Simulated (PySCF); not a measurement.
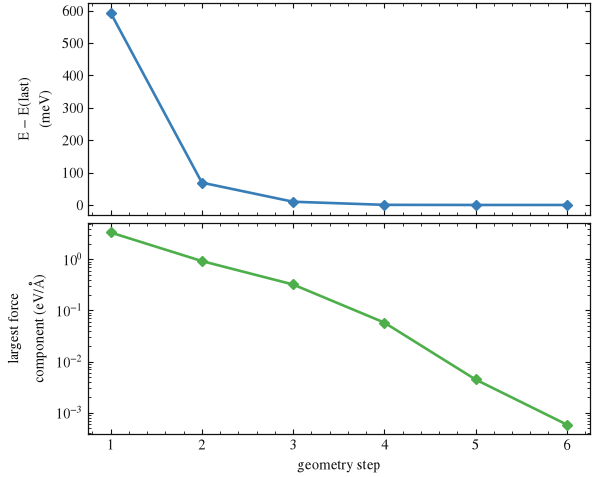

History of a geometry optimisation. BrSe2 molecule, multiplicity 2; PySCF, UKS-based PBE0, Br def2-SVP, Se def2-SVP; non-relativistic Hamiltonian; density fitting. The start has point group D∞h, which is kept. A held symmetry can leave a saddle point.

The optimisation met its thresholds at geometry 6, counting the start as the first. The energy fell by about 590 meV from the first step to the last. The largest force component goes from about 3.4 eV/Å at the start to 6 × 10⁻⁴ eV/Å at the end.

Run time: the PySCF run behind this (3 atoms in its input) took 16 s of wall time on 4 threads (processor not recorded).
